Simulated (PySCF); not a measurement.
## Si₂PH₄F₃: a changed input and its effect

System: Si₂PH₄F₃, SMILES F[Si](F)(F)[SiH2]P.
Method of the first run: GIAO PBE0/pcSseg-1 NMR shielding, non-relativistic, gas phase (PySCF 2.14.0).

The geometry comes from this level: B3LYP-D3(BJ)/def2-SVP. Text and figures count atoms from 1; the logs count them from 0 in places.

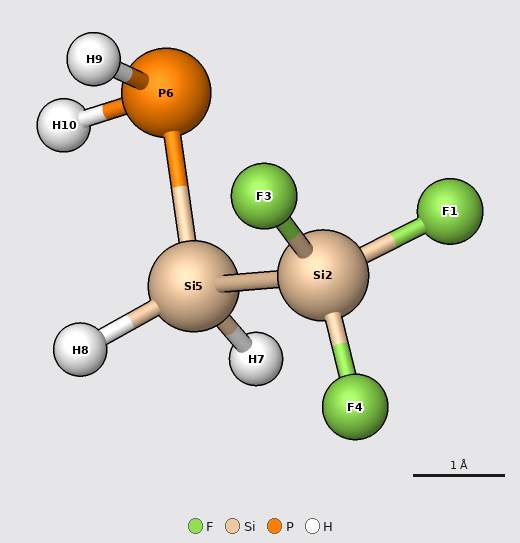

Figure 1. The input geometry (ball-and-stick view, seen at a tilt; atoms are numbered from 1 in the order of the input).

## Input, the first run
```
{"job": {"kind": "nmr", "xc": "PBE0", "basis": "pcSseg-1", "pop": false}, "charge": 0, "multiplicity": 1}
F     -1.950798     0.925970     1.498609
Si    -1.669674     0.224138     0.075501
F     -1.790128     1.377470    -1.045917
F     -2.875726    -0.811822    -0.189189
Si     0.425707    -0.785551     0.031677
P      1.965989     0.827495     0.503999
H      0.455854    -1.815054     1.107920
H      0.598499    -1.445980    -1.293632
H      1.786198     1.475300    -0.757868
H      3.062960     0.032688     0.046374
```

The first line tells a small driver script what to run in PySCF; the rest is the geometry in Å.

Command:
```bash
OMP_NUM_THREADS=1 python <driver script> task.json out
```

Hardware: 1 CPU thread, shared host.

## Output (the first run)
```
coarse grid: 10616 points
cycle   1  E = -1221.5803633227  dE =  2.989e-01  |g| = 8.581e-01  |ddm| = 2.913e+00
cycle   2  E = -1221.4349367849  dE =  1.454e-01  |g| = 1.327e+00  |ddm| = 1.352e+00
cycle   3  E = -1221.6999738701  dE = -2.650e-01  |g| = 2.809e-02  |ddm| = 8.119e-01
cycle   4  E = -1221.7001056225  dE = -1.318e-04  |g| = 1.193e-02  |ddm| = 4.584e-02
cycle   5  E = -1221.7001366232  dE = -3.100e-05  |g| = 3.821e-03  |ddm| = 1.822e-02
cycle   6  E = -1221.7001393812  dE = -2.758e-06  |g| = 1.083e-03  |ddm| = 4.731e-03
final grid: 92080 points
cycle   7  E = -1221.7499006227  dE = -2.416e-05  |g| = 2.805e-03  |ddm| = 1.518e-02
cycle   8  E = -1221.7499001364  dE =  4.863e-07  |g| = 3.204e-03  |ddm| = 5.077e-03
cycle   9  E = -1221.7499018471  dE = -1.711e-06  |g| = 5.261e-04  |ddm| = 2.841e-03
cycle  10  E = -1221.7499018816  dE = -3.453e-08  |g| = 1.310e-04  |ddm| = 4.142e-04
cycle  11  E = -1221.7499018854  dE = -3.829e-09  |g| = 2.710e-05  |ddm| = 1.931e-04
cycle  12  E = -1221.7499018856  dE = -1.546e-10  |g| = 7.800e-06  |ddm| = 3.339e-05
converged SCF energy = -1221.7499018856

GIAO shielding tensors (ppm)
atom      isotropic    diamagn.    paramagn.     s11        s22        s33       span
  0 F      291.822     469.822    -177.999    224.288    263.442    387.738    163.451
  1 Si     389.674     875.790    -486.116    363.894    370.911    434.216     70.322
  2 F      293.085     470.651    -177.566    227.816    263.342    388.096    160.279
  3 F      291.034     468.529    -177.495    226.318    258.913    387.870    161.552
  4 Si     442.168     882.129    -439.960    408.331    441.068    477.105     68.774
  5 P      611.638     966.981    -355.342    556.625    587.292    690.999    134.374
  6 H       27.485      29.616      -2.131     24.112     25.294     33.048      8.936
  7 H       27.203      30.041      -2.839     23.252     25.250     33.106      9.854
  8 H       29.479      29.682      -0.203     24.089     27.353     36.996     12.907
  9 H       29.335      28.712       0.623     24.077     26.072     37.855     13.778
```

The input of the second run differs as follows (lines with − go, lines with + come):
```diff
-F     -1.950798     0.925970     1.498609
-Si    -1.669674     0.224138     0.075501
-F     -1.790128     1.377470    -1.045917
-F     -2.875726    -0.811822    -0.189189
-Si     0.425707    -0.785551     0.031677
-P      1.965989     0.827495     0.503999
-H      0.455854    -1.815054     1.107920
-H      0.598499    -1.445980    -1.293632
-H      1.786198     1.475300    -0.757868
-H      3.062960     0.032688     0.046374
+F     -1.713548     1.281649     1.197485
+Si    -1.654519     0.239083    -0.032776
+F     -1.997686     1.076213    -1.365887
+F     -2.854967    -0.813889     0.184540
+Si     0.428591    -0.791342    -0.140364
+P      1.983075     0.839303    -0.485447
+H      0.609734    -1.563929     1.121739
+H      0.430478    -1.728205    -1.298116
+H      1.758549     1.424612     0.799782
+H      3.065780     0.024698    -0.029927
```

Predict how the results change.

With the same method and basis, the second run lies 0.02 kcal/mol higher. The dipole moment goes from 2.88 to 2.82 D. Of all shieldings, the largest change is that of F1, by +1.5 ppm. The number of SCF iterations is the same.

## Output (the second run)
```
coarse grid: 10616 points
cycle   1  E = -1221.5803162233  dE =  2.995e-01  |g| = 8.581e-01  |ddm| = 2.913e+00
cycle   2  E = -1221.4348892571  dE =  1.454e-01  |g| = 1.327e+00  |ddm| = 1.350e+00
cycle   3  E = -1221.6998933718  dE = -2.650e-01  |g| = 2.799e-02  |ddm| = 8.110e-01
cycle   4  E = -1221.7000243558  dE = -1.310e-04  |g| = 1.182e-02  |ddm| = 4.597e-02
cycle   5  E = -1221.7000549471  dE = -3.059e-05  |g| = 3.672e-03  |ddm| = 1.827e-02
cycle   6  E = -1221.7000576010  dE = -2.654e-06  |g| = 9.960e-04  |ddm| = 4.817e-03
final grid: 92080 points
cycle   7  E = -1221.7498744428  dE = -2.302e-05  |g| = 2.661e-03  |ddm| = 1.433e-02
cycle   8  E = -1221.7498740485  dE =  3.943e-07  |g| = 2.967e-03  |ddm| = 4.745e-03
cycle   9  E = -1221.7498755160  dE = -1.467e-06  |g| = 5.196e-04  |ddm| = 2.693e-03
cycle  10  E = -1221.7498755495  dE = -3.357e-08  |g| = 1.253e-04  |ddm| = 3.828e-04
cycle  11  E = -1221.7498755530  dE = -3.482e-09  |g| = 2.623e-05  |ddm| = 1.851e-04
cycle  12  E = -1221.7498755532  dE = -1.362e-10  |g| = 7.124e-06  |ddm| = 3.186e-05
converged SCF energy = -1221.7498755532

GIAO shielding tensors (ppm)
atom      isotropic    diamagn.    paramagn.     s11        s22        s33       span
  0 F      293.341     470.737    -177.396    227.062    264.624    388.338    161.276
  1 Si     389.641     875.823    -486.182    364.460    370.124    434.338     69.878
  2 F      292.320     469.770    -177.450    225.860    262.766    388.336    162.476
  3 F      290.632     468.570    -177.938    225.505    258.841    387.552    162.046
  4 Si     442.390     882.122    -439.733    408.278    441.422    477.468     69.190
  5 P      612.106     966.985    -354.879    557.218    588.275    690.823    133.605
  6 H       27.199      30.078      -2.879     23.267     25.274     33.055      9.788
  7 H       27.497      29.553      -2.055     24.104     25.269     33.120      9.016
  8 H       29.477      29.759      -0.282     24.004     27.506     36.920     12.916
  9 H       29.336      28.746       0.590     24.076     26.079     37.852     13.776
```

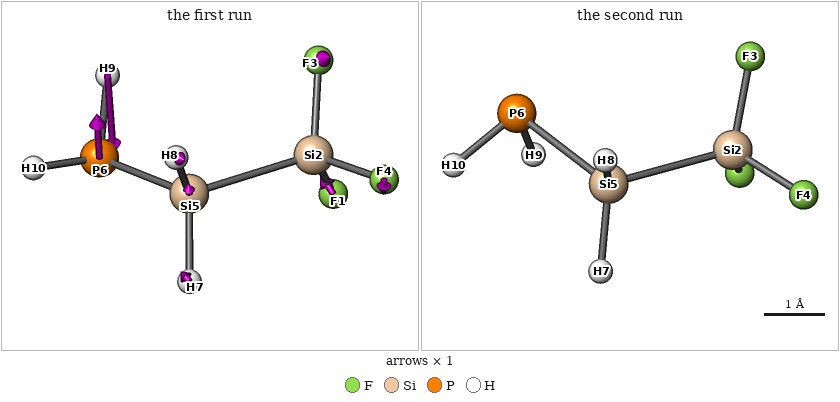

Figure 2. The two input geometries at one scale (ball-and-stick view, seen at a tilt). The pink arrows on the first give the shifts of the atoms after the best rigid fit, at true length. The largest move after the best rigid fit is that of H9, 1.65 Å. By element the largest moves are H 1.65 Å, P 0.93 Å, F 0.43 Å, Si 0.21 Å.

## The two runs side by side

| quantity | the first run | the second run |
| --- | --- | --- |
| outcome | converged | converged |
| total energy (hartree) | −1221.749902 | −1221.749876 |
| HOMO (eV) | −8.16 | −8.16 |
| LUMO (eV) | −0.78 | −0.77 |
| dipole moment (D) | 2.88 | 2.82 |
| shielding of F1 (ppm) | 291.8 | 293.3 |
| shielding of F3 (ppm) | 293.1 | 292.3 |
| shielding of F4 (ppm) | 291.0 | 290.6 |
| shielding of Si5 (ppm) | 442.2 | 442.4 |
| shielding of P6 (ppm) | 611.6 | 612.1 |
| shielding of H7 (ppm) | 27.5 | 27.2 |
| shielding of H8 (ppm) | 27.2 | 27.5 |
| SCF iterations | 12 | 12 |
| basis functions | 143 | 143 |
| wall time (shared host) | 11 s | 11 s |

Hardware used for the timed runs behind this: one thread of Arm Neoverse V1. The machines were shared with other jobs.
